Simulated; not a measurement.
Run report: C₂H₄OSSi, geometry relaxation

- system: C₂H₄OSSi, SMILES O=C[SiH]1CS1
- method: RKS r2SCAN-D4/def2-SVP

Figures and captions count atoms from 1; the log counts them from 0 in places.

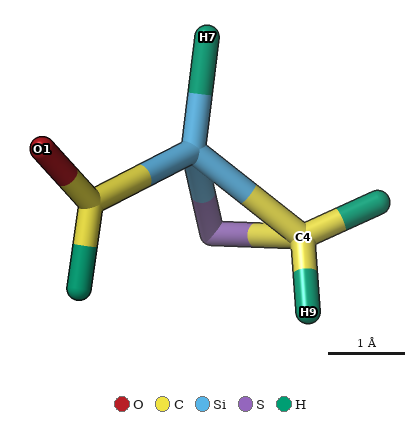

Fig. 1: The input geometry (stick view, seen at a tilt; atoms are numbered from 1 in the order of the input).

The input
```yaml
crystal:
  periodic: [false, false, false]
  atoms:
    - { symbol: O, position_ang: [-0.738695, 1.581762, 2.206477] }
    - { symbol: C, position_ang: [-0.805844, 1.130092, 1.078837] }
    - { symbol: Si, position_ang: [0.645858, 0.175622, 0.246258] }
    - { symbol: C, position_ang: [0.162148, -1.162318, -0.971767] }
    - { symbol: S, position_ang: [0.759664, 0.366144, -1.870659] }
    - { symbol: H, position_ang: [-1.739773, 1.251431, 0.441568] }
    - { symbol: H, position_ang: [1.884235, 0.048973, 1.077434] }
    - { symbol: H, position_ang: [0.825212, -2.039688, -1.08358] }
    - { symbol: H, position_ang: [-0.904204, -1.398318, -1.141667] }
basis:
  gaussian: { orbitals: def2-SVP }
hamiltonian:
  xc: r2scan
  dispersion: d4
output:
  forces: true
relax:
  f_tol: 0.003
  max_steps: 120
```

Hardware: 1 thread of Arm Neoverse N1, 98 GiB of memory available, shared host.

Command:
```bash
dft run input.yaml --threads 1 --pin off --max-ram 2560MiB --backend cpu --events-out ev --progress --plain --runs-dir out
```

Output
```
The last accepted step is kept in [file] (removed where the run ends without a failure and the disk answers)
Engine: dft, aarch64-unknown-linux-gnu
Functional definition: r2SCAN
  parameter k0 = 0.174
  parameter k1 = 0.065
  parameter a1 = 4.9479
  exchange = r2scan_x(k0 = k0, k1 = k1, a1 = a1)
  correlation = r2scan_c
1092 factors; their error is unknown
mean field evaluation 1: about -22878.9022 eV, gradient 5.4e1 eV
mean field evaluation 2: about -22857.6286 eV, gradient 1.1e2 eV
mean field evaluation 4: about -22885.4535 eV, gradient 1.1e1 eV
mean field evaluation 8: about -22885.7259 eV, gradient 9.0e-2 eV
mean field evaluation 16: about -22885.6516 eV, gradient 1.5e-4 eV
mean field -22885.65160158 eV, -841.0321839064 hartree, gradient 2.2e-5 eV, S^2 0.000000; 0 other end points of the search recorded, 0 dependent functions left out
the calculation of the forces begins
reference -22885.65160997 eV, -841.0321842146 hartree; 27, 27 occupied and 71, 71 virtual orbitals, 1092 factors
relax step   1: F+E_penalty+E_count = -22885.70442613 eV  Δ(F+E_penalty+E_count) = +0.000e0 eV  max|allowed force component| = 6.148e-1 eV/Å  Δτ_max = 0.0000 Å  (31 SCF iters, accepted)
these checks for a lower state are left out or cut short: starts, cluster_reference, orbital_swaps, neighbouring_geometries, increment
1092 factors; their error is unknown
mean field -22885.66222738 eV, -841.0325743974 hartree, gradient 1.1e-5 eV, S^2 0.000000; 0 other end points of the search recorded, 0 dependent functions left out
the calculation of the forces begins
reference -22885.66223575 eV, -841.0325747049 hartree; 27, 27 occupied and 71, 71 virtual orbitals, 1092 factors
relax step   2: F+E_penalty+E_count = -22885.71515748 eV  Δ(F+E_penalty+E_count) = -1.073e-2 eV  max|allowed force component| = 9.302e-2 eV/Å  Δτ_max = 0.0151 Å  (34 SCF iters, accepted)
these checks for a lower state are left out or cut short: starts, cluster_reference, orbital_swaps, neighbouring_geometries, increment
1092 factors; their error is unknown
mean field evaluation 32: about -22885.6618 eV, gradient 1.2e-5 eV
mean field -22885.66181521 eV, -841.0325592503 hartree, gradient 1.2e-5 eV, S^2 0.000000; 0 other end points of the search recorded, 0 dependent functions left out
the calculation of the forces begins
reference -22885.66182357 eV, -841.0325595575 hartree; 27, 27 occupied and 71, 71 virtual orbitals, 1092 factors
relax step   3: F+E_penalty+E_count = -22885.71478677 eV  Δ(F+E_penalty+E_count) = +3.707e-4 eV  max|allowed force component| = 1.364e-1 eV/Å  Δτ_max = 0.0149 Å  (33 SCF iters, rejected (line search))
these checks for a lower state are left out or cut short: starts, cluster_reference, orbital_swaps, neighbouring_geometries, increment
1092 factors; their error is unknown
mean field -22885.66324480 eV, -841.0326117868 hartree, gradient 1.1e-5 eV, S^2 0.000000; 0 other end points of the search recorded, 0 dependent functions left out
the calculation of the forces begins
reference -22885.66325317 eV, -841.0326120942 hartree; 27, 27 occupied and 71, 71 virtual orbitals, 1092 factors
relax step   4: F+E_penalty+E_count = -22885.71620690 eV  Δ(F+E_penalty+E_count) = -1.049e-3 eV  max|allowed force component| = 2.692e-2 eV/Å  Δτ_max = 0.0074 Å  (34 SCF iters, accepted)
these checks for a lower state are left out or cut short: starts, cluster_reference, orbital_swaps, neighbouring_geometries, increment
1092 factors; their error is unknown
mean field -22885.66333405 eV, -841.0326150664 hartree, gradient 2.5e-5 eV, S^2 0.000000; 0 other end points of the search recorded, 0 dependent functions left out
the calculation of the forces begins
reference -22885.66334241 eV, -841.0326153737 hartree; 27, 27 occupied and 71, 71 virtual orbitals, 1092 factors
relax step   5: F+E_penalty+E_count = -22885.71630523 eV  Δ(F+E_penalty+E_count) = -9.833e-5 eV  max|allowed force component| = 6.474e-3 eV/Å  Δτ_max = 0.0026 Å  (26 SCF iters, accepted)
these checks for a lower state are left out or cut short: starts, cluster_reference, orbital_swaps, neighbouring_geometries, increment
1092 factors; their error is unknown
mean field -22885.66335576 eV, -841.0326158645 hartree, gradient 1.1e-5 eV, S^2 0.000000; 0 other end points of the search recorded, 0 dependent functions left out
the calculation of the forces begins
reference -22885.66336413 eV, -841.0326161718 hartree; 27, 27 occupied and 71, 71 virtual orbitals, 1092 factors
relax step   6: F+E_penalty+E_count = -22885.71632259 eV  Δ(F+E_penalty+E_count) = -1.736e-5 eV  max|allowed force component| = 1.647e-2 eV/Å  Δτ_max = 0.0050 Å  (35 SCF iters, accepted)
these checks for a lower state are left out or cut short: starts, cluster_reference, orbital_swaps, neighbouring_geometries, increment
1092 factors; their error is unknown
mean field -22885.66337676 eV, -841.0326166360 hartree, gradient 2.0e-5 eV, S^2 0.000000; 0 other end points of the search recorded, 0 dependent functions left out
the calculation of the forces begins
reference -22885.66338512 eV, -841.0326169433 hartree; 27, 27 occupied and 71, 71 virtual orbitals, 1092 factors
relax step   7: F+E_penalty+E_count = -22885.71634242 eV  Δ(F+E_penalty+E_count) = -1.983e-5 eV  max|allowed force component| = 5.423e-3 eV/Å  Δτ_max = 0.0012 Å  (24 SCF iters, accepted)
these checks for a lower state are left out or cut short: starts, cluster_reference, orbital_swaps, neighbouring_geometries, increment
1092 factors; their error is unknown
mean field -22885.66338496 eV, -841.0326169374 hartree, gradient 9.0e-5 eV, S^2 0.000000; 0 other end points of the search recorded, 0 dependent functions left out
the calculation of the forces begins
reference -22885.66339332 eV, -841.0326172447 hartree; 27, 27 occupied and 71, 71 virtual orbitals, 1092 factors
relax step   8: F+E_penalty+E_count = -22885.71634762 eV  Δ(F+E_penalty+E_count) = -5.204e-6 eV  max|allowed force component| = 2.492e-3 eV/Å  Δτ_max = 0.0008 Å  (23 SCF iters, accepted)
1092 factors; their error is unknown
mean field evaluation 64: about -22885.6634 eV, gradient 9.0e-5 eV
```

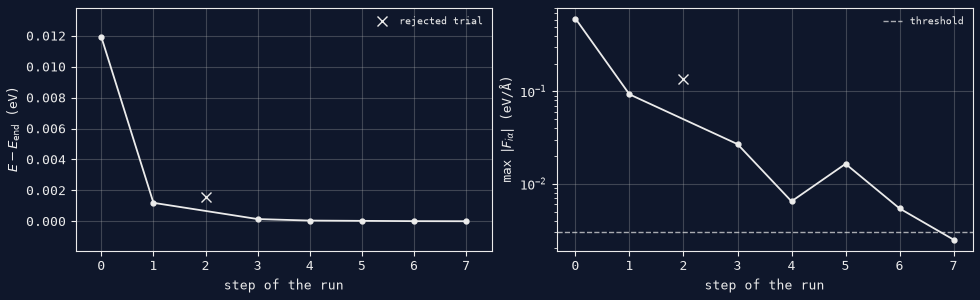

Fig. 2: Progress of the relaxation, step by step (the first geometry is step 0 here and step 1 in the log).

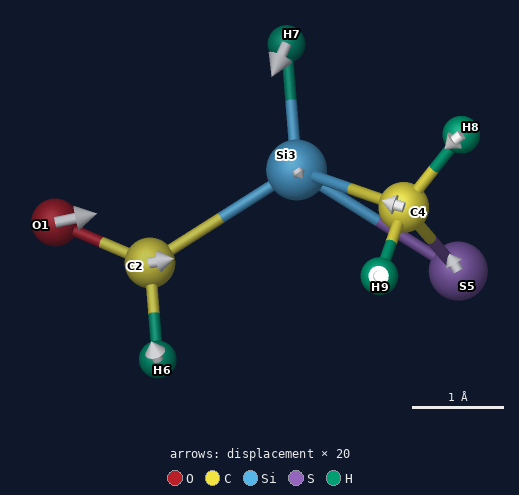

Fig. 3: The starting structure with the displacements as white arrows, magnified 20 times (ball-and-stick view, seen at a tilt). The two geometries are laid on each other by the best rigid fit. Over 7 geometry steps the energy falls by 0.012 eV. Largest force component: 0.61 eV/Å at the start, 0.0025 eV/Å at the end. The line search rejected the trial step at point 2 (counted from 0) and went back. The atom that moves furthest after the best rigid fit is O1 (0.024 Å). By element the largest moves are O 0.024 Å, H 0.021 Å, C 0.014 Å, S 0.012 Å, Si 0.006 Å. Distances before and after: Si3–S5 2.129 → 2.113 Å, Si3–C4 1.873 → 1.859 Å, Si3–H7 1.497 → 1.484 Å, C2–Si3 1.927 → 1.914 Å. (Atoms are counted from 1 in the order of the input.)

```
mean field -22885.66338496 eV, -841.0326169374 hartree, gradient 9.0e-5 eV, S^2 0.000000; 1 other end points of the search recorded, 0 dependent functions left out
the calculation of the forces begins
reference -22885.66339332 eV, -841.0326172447 hartree; 27, 27 occupied and 71, 71 virtual orbitals, 1092 factors
Total energy: -22885.71635599 eV, -841.0345635868 hartree
Atom 0 at    -0.724997     1.572213     2.189206 Å, force    -0.000156     0.000549     0.001867 eV/Å
Atom 1 at    -0.800467     1.121386     1.068841 Å, force     0.001042    -0.002327    -0.000736 eV/Å
Atom 2 at     0.643317     0.175986     0.240860 Å, force    -0.001114     0.001695    -0.002069 eV/Å
Atom 3 at     0.160524    -1.158592    -0.959391 Å, force     0.002075    -0.002492     0.000713 eV/Å
Atom 4 at     0.764413     0.363510    -1.860455 Å, force     0.000303     0.000387     0.000469 eV/Å
Atom 5 at    -1.738145     1.241280     0.449984 Å, force    -0.001650     0.002082    -0.000061 eV/Å
Atom 6 at     1.864769     0.055433     1.074764 Å, force     0.000721     0.000110     0.000328 eV/Å
Atom 7 at     0.817205    -2.030351    -1.080010 Å, force     0.000134    -0.000586    -0.000102 eV/Å
Atom 8 at    -0.898018    -1.387165    -1.140897 Å, force    -0.001356     0.000584    -0.000409 eV/Å
Dipole moment:    -0.044101    -0.362089    -0.089449 e Å
```

Trajectory as extended XYZ (Å, eV, eV/Å), 8 frames, from step=1 to step=8
```
9
Properties=species:S:1:pos:R:3:forces:R:3 step=1 energy=-22885.70443
O    -0.7387    1.5818    2.2065   -0.0451  -0.2448  -0.6148
C    -0.8058    1.1301    1.0788    0.0223   0.1380   0.3360
Si    0.6459    0.1756    0.2463    0.0164  -0.0661  -0.1470
C     0.1621   -1.1623   -0.9718   -0.0187  -0.0251   0.1290
S     0.7597    0.3661   -1.8707   -0.0384  -0.0858   0.2537
H    -1.7398    1.2514    0.4416    0.1616  -0.0009   0.1637
H     1.8842    0.0490    1.0774   -0.1916   0.0250  -0.1257
H     0.8252   -2.0397   -1.0836   -0.1402   0.1995  -0.0042
H    -0.9042   -1.3983   -1.1417    0.2337   0.0603   0.0092
9
Properties=species:S:1:pos:R:3:forces:R:3 step=2 energy=-22885.71516
O    -0.7340    1.5749    2.1939   -0.0080  -0.0083  -0.0527
C    -0.8021    1.1265    1.0720    0.0233  -0.0458  -0.0044
Si    0.6459    0.1747    0.2468   -0.0375  -0.0395  -0.0930
C     0.1602   -1.1613   -0.9616    0.0107   0.0270   0.0550
S     0.7582    0.3649   -1.8589    0.0008  -0.0122   0.0565
H    -1.7357    1.2465    0.4436    0.0420   0.0066   0.0360
H     1.8760    0.0525    1.0732   -0.0520   0.0061  -0.0219
H     0.8204   -2.0326   -1.0850   -0.0420   0.0521   0.0086
H    -0.9002   -1.3923   -1.1411    0.0627   0.0140   0.0159
9
Properties=species:S:1:pos:R:3:forces:R:3 step=3 energy=-22885.71479 accepted=F
O    -0.7275    1.5768    2.1880   -0.0195  -0.0363   0.0725
C    -0.8044    1.1119    1.0742    0.0726   0.1364  -0.1234
Si    0.6434    0.1744    0.2429   -0.0346  -0.0526   0.0115
C     0.1606   -1.1589   -0.9596    0.0220   0.0011   0.0186
S     0.7588    0.3659   -1.8583   -0.0058   0.0136   0.0019
H    -1.7314    1.2490    0.4430   -0.0349  -0.0538   0.0269
H     1.8671    0.0532    1.0724    0.0094   0.0024   0.0068
H     0.8196   -2.0283   -1.0819    0.0035  -0.0100  -0.0092
H    -0.8976   -1.3900   -1.1377   -0.0126  -0.0009  -0.0056
9
Properties=species:S:1:pos:R:3:forces:R:3 step=4 energy=-22885.71621
O    -0.7294    1.5756    2.1897    0.0009  -0.0033  -0.0124
C    -0.8007    1.1229    1.0698    0.0009  -0.0140  -0.0039
Si    0.6439    0.1735    0.2445   -0.0094  -0.0072  -0.0269
C     0.1611   -1.1599   -0.9597   -0.0059   0.0100   0.0141
S     0.7585    0.3664   -1.8579    0.0025  -0.0036   0.0133
H    -1.7353    1.2438    0.4453    0.0125   0.0011   0.0119
H     1.8687    0.0515    1.0741   -0.0087   0.0041  -0.0013
H     0.8200   -2.0299   -1.0852   -0.0106   0.0108   0.0058
H    -0.8982   -1.3903   -1.1378    0.0177   0.0021  -0.0006
9
Properties=species:S:1:pos:R:3:forces:R:3 step=5 energy=-22885.71631
O    -0.7273    1.5750    2.1885    0.0029  -0.0005   0.0034
C    -0.8002    1.1214    1.0692   -0.0036  -0.0030  -0.0048
Si    0.6433    0.1734    0.2432   -0.0003   0.0056  -0.0037
C     0.1609   -1.1592   -0.9593   -0.0065   0.0027   0.0015
S     0.7599    0.3662   -1.8580    0.0041  -0.0020  -0.0008
H    -1.7356    1.2422    0.4467   -0.0001  -0.0001   0.0028
H     1.8665    0.0530    1.0743    0.0016   0.0005   0.0029
H     0.8188   -2.0295   -1.0832    0.0008  -0.0016   0.0003
H    -0.8978   -1.3888   -1.1387    0.0010  -0.0016  -0.0015
9
Properties=species:S:1:pos:R:3:forces:R:3 step=6 energy=-22885.71632
O    -0.7250    1.5737    2.1886   -0.0060  -0.0005   0.0062
C    -0.8010    1.1205    1.0692    0.0165   0.0055  -0.0035
Si    0.6431    0.1751    0.2420   -0.0023  -0.0015  -0.0051
C     0.1600   -1.1586   -0.9593    0.0123  -0.0063   0.0000
S     0.7644    0.3642   -1.8590   -0.0022  -0.0008  -0.0029
H    -1.7377    1.2406    0.4494   -0.0091  -0.0003   0.0007
H     1.8662    0.0558    1.0739   -0.0031  -0.0017   0.0033
H     0.8169   -2.0304   -1.0802   -0.0038   0.0044  -0.0006
H    -0.8983   -1.3871   -1.1417   -0.0023   0.0013   0.0019
9
Properties=species:S:1:pos:R:3:forces:R:3 step=7 energy=-22885.71634
O    -0.7251    1.5729    2.1888   -0.0016   0.0017   0.0046
C    -0.8005    1.1212    1.0689    0.0054  -0.0028  -0.0015
Si    0.6433    0.1755    0.2414   -0.0008   0.0023  -0.0032
C     0.1603   -1.1585   -0.9593    0.0054  -0.0037   0.0007
S     0.7641    0.3640   -1.8598   -0.0001  -0.0006  -0.0006
H    -1.7378    1.2407    0.4495   -0.0051   0.0025  -0.0005
H     1.8653    0.0553    1.0746    0.0003  -0.0006   0.0015
H     0.8171   -2.0302   -1.0802   -0.0006   0.0005  -0.0007
H    -0.8981   -1.3872   -1.1409   -0.0028   0.0007  -0.0003
9
Properties=species:S:1:pos:R:3:forces:R:3 step=8 energy=-22885.71635
O    -0.7250    1.5722    2.1892   -0.0002   0.0005   0.0019
C    -0.8005    1.1214    1.0688    0.0010  -0.0023  -0.0007
Si    0.6433    0.1760    0.2409   -0.0011   0.0017  -0.0021
C     0.1605   -1.1586   -0.9594    0.0021  -0.0025   0.0007
S     0.7644    0.3635   -1.8605    0.0003   0.0004   0.0005
H    -1.7381    1.2413    0.4500   -0.0016   0.0021  -0.0001
H     1.8648    0.0554    1.0748    0.0007   0.0001   0.0003
H     0.8172   -2.0304   -1.0800    0.0001  -0.0006  -0.0001
H    -0.8980   -1.3872   -1.1409   -0.0014   0.0006  -0.0004
```

Results in brief

| quantity | value |
| --- | --- |
| outcome | converged |
| total energy | −22885.7164 eV |
| mean-field energy | −22885.6634 eV |
| largest force (length of the vector) at the end | 0.003 eV/Å |
| wall time | 1.7 min |
| peak memory | 0.17 GiB |
